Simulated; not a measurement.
# I(V) of Zn(0001) / 5.25 Å vacuum / Zn(0001), part 2 of 2

Wanted: I(V), the biased transmission and the potential profile of Zn(0001) / 5.25 Å vacuum / Zn(0001).

unnamed code; plane-wave DFT, PBE, PAW files; density and current solved under bias between two reservoirs (Landauer), atoms on ideal sites; PAW set soft_1.

So far. Step 2 (Current against voltage): The biased cycles converged, and the potential of a lead differs from one period to the next by at most 59 meV, more than the few hundredths of an eV wanted.

### Step 4. The same junction, with changed settings

The run is repeated with changed settings as a check of sensitivity.

This step: plane-wave DFT, PBE, PAW files; density and current solved under bias between two reservoirs (Landauer), atoms on ideal sites; changed: output.current_voltage.kmesh = [14, 14], output.current_voltage.fermi_cutoff = 8; PAW set soft_1.

Contents of input.yaml:

```yaml
crystal:
  lattice:
    - [2.6648, 0.0, 0.0]
    - [-1.3324, 2.307784496, 0.0]
    - [0.0, 0.0, 63.7703]
  atoms:
    - { symbol: Zn, position: [0.3333333333, 0.6666666667, 0.1097689677] }
    - { symbol: Zn, position: [0.6666666667, 0.3333333333, 0.1485542643] }
    - { symbol: Zn, position: [0.3333333333, 0.6666666667, 0.1873395609] }
    - { symbol: Zn, position: [0.6666666667, 0.3333333333, 0.2261248575] }
    - { symbol: Zn, position: [0.3333333333, 0.6666666667, 0.2649101541] }
    - { symbol: Zn, position: [0.6666666667, 0.3333333333, 0.3036954507] }
    - { symbol: Zn, position: [0.3333333333, 0.6666666667, 0.3424807473] }
    - { symbol: Zn, position: [0.6666666667, 0.3333333333, 0.3812660439] }
    - { symbol: Zn, position: [0.3333333333, 0.6666666667, 0.4200513405] }
    - { symbol: Zn, position: [0.6666666667, 0.3333333333, 0.4588366371] }
    - { symbol: Zn, position: [0.6666666667, 0.3333333333, 0.5411633629] }
    - { symbol: Zn, position: [0.3333333333, 0.6666666667, 0.5799486595] }
    - { symbol: Zn, position: [0.6666666667, 0.3333333333, 0.6187339561] }
    - { symbol: Zn, position: [0.3333333333, 0.6666666667, 0.6575192527] }
    - { symbol: Zn, position: [0.6666666667, 0.3333333333, 0.6963045493] }
    - { symbol: Zn, position: [0.3333333333, 0.6666666667, 0.7350898459] }
    - { symbol: Zn, position: [0.6666666667, 0.3333333333, 0.7738751425] }
    - { symbol: Zn, position: [0.3333333333, 0.6666666667, 0.8126604391] }
    - { symbol: Zn, position: [0.6666666667, 0.3333333333, 0.8514457357] }
    - { symbol: Zn, position: [0.3333333333, 0.6666666667, 0.8902310323] }
kpoints:
  mp_grid: { grid: [8, 8, 1] }
hamiltonian:
  xc: pbe
  pseudopotentials: { kind: paw, paw: { folder: soft_1 } }
scf:
  occupations: { method: fermi_dirac, width: 0.1 }
  max_iter: 80
output:
  current_voltage:
    leads: [[4, 6], [14, 16]]
    bias: [0.3, 0.6, 1.0, 1.5, 2.0]
    kmesh: [14, 14]
    de: 0.036
    electrode_ends: [9, 10]
    fermi_cutoff: 8
  write_potential: true
  write_density: true
  volumetric_format: npy
```

Command:

```
> dft run input.yaml --threads 4 --pin off --max-ram 15360MiB --backend cpu --events-out ev --progress --plain --runs-dir out
```

Numbers of over 12 decimals in the logs are rounded to 6 here.

Output:

```text
[...]
Crystal: 20 atoms, lattice volume = 392.174 Å³
Basis set: ecut = 420 eV, 7803 PW (Γ)
Bands: 144, of which v1, the nominal top of the filled ones, is band 120 counted from 1 (119 counted from 0)
Symmetry: 12 space group operations
[...]
k-points: 10 of 64 (time reversal used)
[...]
SCF iter   1: F=—  HF=-66381.905837 eV  |F-HF|=—  |Δ(HF+E_count)|=         —  Δρ=4.79e-2  dr2=7.80e0  ethr=3.10e-3  ⟨swp⟩=10.0  Hψ=7613  notcnv=0  defer=50
[...]
SCF iter  10: F=-66379.882735 eV  HF=-66379.882735 eV  |F-HF|=1.50e-8  |Δ(HF+E_count)|=   8.36e-8  Δρ=2.00e-6  dr2=3.06e-8  ethr=4.17e-11  ⟨swp⟩=3.5  Hψ=3857  notcnv=0
SCF 1 converged in 10 iterations: F = -66379.882735 eV  dr2 = 3.06e-8
[...]
bias +0 V, iteration  1: dr2 6.73e-2 eV, mean Fermi level 7.5225 eV
bias +0 V, iteration  2: dr2 1.07e-3 eV, mean Fermi level 7.5168 eV
bias +0 V, iteration  3: dr2 5.81e-4 eV, mean Fermi level 7.5187 eV
bias +0 V, iteration  4: dr2 8.05e-5 eV, mean Fermi level 7.5184 eV
bias +0 V, iteration  5: dr2 5.32e-6 eV, mean Fermi level 7.5181 eV
bias +0 V, iteration  6: dr2 3.33e-7 eV, mean Fermi level 7.5180 eV
bias +0 V, iteration  7: dr2 5.71e-8 eV, mean Fermi level 7.5180 eV
bias +0.3 V, iteration  1: dr2 2.19e1 eV, mean Fermi level 7.5369 eV
bias +0.3 V, iteration  2: dr2 4.00e0 eV, mean Fermi level 7.5194 eV
bias +0.3 V, iteration  3: dr2 1.86e-2 eV, mean Fermi level 7.5185 eV
bias +0.3 V, iteration  4: dr2 1.09e-4 eV, mean Fermi level 7.5181 eV
bias +0.3 V, iteration  5: dr2 1.12e-5 eV, mean Fermi level 7.5179 eV
bias +0.3 V, iteration  6: dr2 1.36e-6 eV, mean Fermi level 7.5180 eV
bias +0.3 V, iteration  7: dr2 6.28e-7 eV, mean Fermi level 7.5180 eV
bias +0.3 V, iteration  8: dr2 2.07e-8 eV, mean Fermi level 7.5180 eV
bias +0.6 V, iteration  1: dr2 9.15e-5 eV, mean Fermi level 7.5182 eV
bias +0.6 V, iteration  2: dr2 1.18e-5 eV, mean Fermi level 7.5185 eV
bias +0.6 V, iteration  3: dr2 2.51e-7 eV, mean Fermi level 7.5187 eV
bias +0.6 V, iteration  4: dr2 1.52e-7 eV, mean Fermi level 7.5187 eV
bias +0.6 V, iteration  5: dr2 8.44e-9 eV, mean Fermi level 7.5187 eV
bias +1 V, iteration  1: dr2 1.52e-4 eV, mean Fermi level 7.5197 eV
bias +1 V, iteration  2: dr2 4.50e-5 eV, mean Fermi level 7.5198 eV
bias +1 V, iteration  3: dr2 5.46e-6 eV, mean Fermi level 7.5197 eV
bias +1 V, iteration  4: dr2 2.36e-7 eV, mean Fermi level 7.5198 eV
bias +1 V, iteration  5: dr2 7.85e-8 eV, mean Fermi level 7.5197 eV
bias +1.5 V, iteration  1: dr2 1.93e-4 eV, mean Fermi level 7.5210 eV
bias +1.5 V, iteration  2: dr2 1.94e-5 eV, mean Fermi level 7.5203 eV
bias +1.5 V, iteration  3: dr2 8.57e-7 eV, mean Fermi level 7.5201 eV
bias +1.5 V, iteration  4: dr2 2.31e-7 eV, mean Fermi level 7.5200 eV
bias +1.5 V, iteration  5: dr2 4.11e-8 eV, mean Fermi level 7.5200 eV
bias +2 V, iteration  1: dr2 4.88e-4 eV, mean Fermi level 7.5204 eV
bias +2 V, iteration  2: dr2 6.51e-5 eV, mean Fermi level 7.5198 eV
bias +2 V, iteration  3: dr2 9.09e-7 eV, mean Fermi level 7.5195 eV
bias +2 V, iteration  4: dr2 1.22e-7 eV, mean Fermi level 7.5194 eV
bias +2 V, iteration  5: dr2 7.46e-8 eV, mean Fermi level 7.5194 eV
transmission: 102 of 960 steps passed
transmission: 198 of 960 steps passed
[...]
transmission: 960 of 960 steps passed
[...]
SCF converged after 10 iterations
Free energy (F): -66379.882735 eV
[...]
Internal energy: -66379.673709 eV  (E = F + TS)
E sigma→0 (E₀):  -66379.778222 eV
Entropy (-TS):   -0.209026 eV (-10.451 meV/atom)
Fermi energy:    7.524580 eV
[...]
--- Band table (eV; the first three rows and the last of 10) ---
  k-point 0: bands = [... 116 lower, 2.5987, 2.6259, 3.7295, 3.7871, 4.5371, 4.6106, 5.9778, 6.0637, ... 20 higher]
  k-point 1: bands = [... 116 lower, 3.0517, 3.0788, 4.1131, 4.1579, 5.1602, 5.2251, 6.4415, 6.5345, ... 20 higher]
  k-point 2: bands = [... 116 lower, 4.2560, 4.2806, 5.2192, 5.2465, 6.8136, 6.8681, 7.8452, 7.9495, ... 20 higher]
  k-point 9: bands = [... 116 lower, 7.7884, 7.7942, 7.7943, 7.8029, 8.9273, 8.9341, 8.9510, 8.9584, ... 20 higher]
--- Current–voltage curve ---
[...]
electrodes : end at 29.26 and 34.51 Å
  density    : 178 bands, filled at a thermal energy of 1.000e-1 eV; current at 300 K
[...]
At 0 V the conductance is 1.8291e-6 S, 2.9743e13 S/m².
```

Run time: 6.8 min. Hardware: 4 threads of Arm Neoverse V1, shared host; peak memory 1.8 GiB.

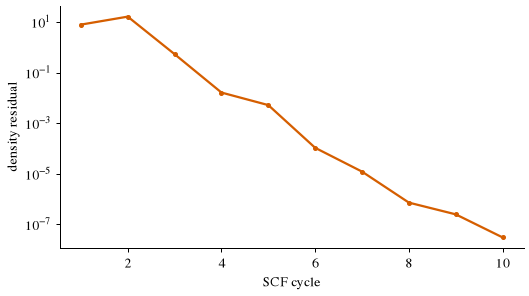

Residual by cycle in this run.

The run finished with changed settings (output.current_voltage.kmesh = [14, 14] and output.current_voltage.fermi_cutoff = 8); it serves as a test.

The two runs compared:

```
                                      quantity  this run  sound run  difference
                     conductance at 0 V (S/m²)  2.974e13   3.079e13     -1.0e12
              conductance at 0 V per cell (G₀)  0.023608   0.024437     -8.3e-4
                          current at 0.3 V (A)  5.431e-7   5.515e-7     -8.4e-9
                          current at 0.6 V (A)  1.048e-6   1.053e-6     -5.0e-9
                            current at 1 V (A)  1.694e-6   1.690e-6      4.4e-9
                          current at 1.5 V (A)  2.481e-6   2.479e-6      1.8e-9
                            current at 2 V (A)  3.416e-6   3.396e-6      2.0e-8
I/V at the lowest positive bias, per cell (G₀)  0.023366   0.023728     -3.6e-4
```

### Step 5. Outcome

| Quantity | Value |
| --- | --- |
| conductance at 0 V | 3.1e13 S/m² |
| current density at 0.3 V | 8.97e12 A/m² |
| current density at 0.6 V | 1.71e13 A/m² |
| current density at 1 V | 2.75e13 A/m² |
| current density at 1.5 V | 4.03e13 A/m² |
| current density at 2 V | 5.52e13 A/m² |
| voltage drop at 2 V | 1.97 V |

The junction passes 5.5e13 A/m² at 2 V and has a conductance of 3.1e13 S/m² at 0 V. With 0.024 G0 per surface cell the junction is in the tunnelling regime. 98.6 % of the bias falls between the cuts in the two leads at 2 V, the rest at the reservoirs. I/V changes by a factor of 0.92 from 0.3 to 2 V: the curve is close to ohmic. It stays within a tenth of its first value up to 1 V. At such a bias the atoms are still frozen at their places and the functional is that of the ground state; both are approximations. The leads' potential fails to repeat by up to 59 meV, more than the few hundredths of an eV wanted. On every other k-point the current differs by up to 4.3 % (at 1 V), a sign, though no proof, that the mesh serves.

[Logs are printed without paths, hosts, clocks, repeated set-up lines and the standing remarks that a program may print on its own settings, such as how far it seeks lower states.]

[Hosts, paths, dates, database ids (printed as entryN), source tags and the programs' standing remarks are cut or masked in the printed files.]
